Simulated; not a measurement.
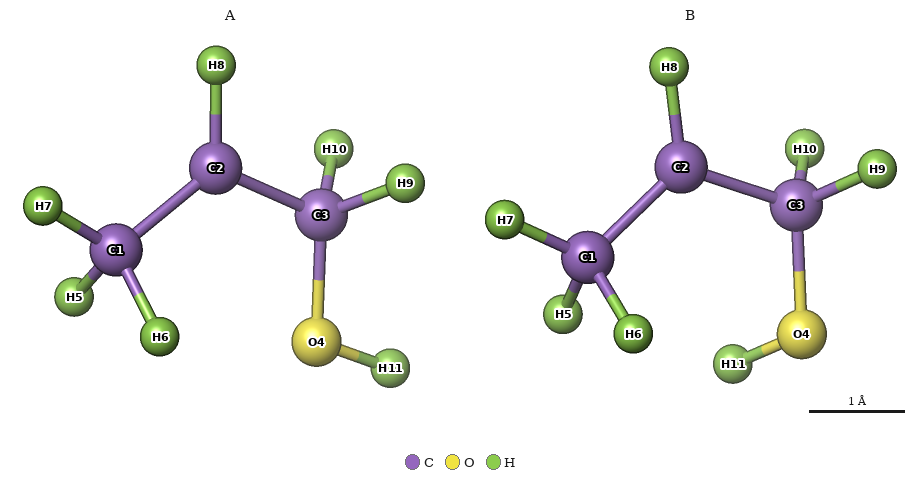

Two geometries of C3H7O (charge +1), drawn at one scale. One is the start of a relaxation, the other its converged end. The picture is a ball-and-stick view, seen at a tilt.

The calculation used RKS PBE/def2-SVP. Settings: no spin polarisation; force threshold 0.015 eV/Å; at most 40 steps.

### Which of the two is the end point?

Structure A is the relaxed one. The run was meant to prepare an end point of a later path (torsion) calculation, from a guessed geometry; whether the relaxed structure still is that end point isn't judged here. The energy falls by 43.3 kJ/mol in 18 accepted moves (21 points after the start). Largest force component: 1.6 eV/Å at the start, 0.0084 eV/Å at the end. The line search rejected the trial steps at points 3, 10, 17 of the run, counted from 0. The atom that moves furthest after the best rigid fit is H11 (1.25 Å). By element the largest moves are H 1.25 Å, O 0.32 Å, C 0.21 Å. Among the contacts that change: C3–H9 1.112 → 1.140 Å, C2–H8 1.084 → 1.108 Å, C1–H5 1.104 → 1.127 Å, C3–H10 1.112 → 1.131 Å. Bond angles that change, for instance: C2–C3–H9 107.4° → 101.5°, H9–C3–H10 102.2° → 99.6°, O4–C3–H9 113.2° → 115.6°. Among other motions, groups turn about C3–O4 by about 115°. Cost: 52 s on 1 thread of Intel(R) Xeon(R) Processor @ 2.70GHz, on a shared host, peak memory 0.13 GiB.
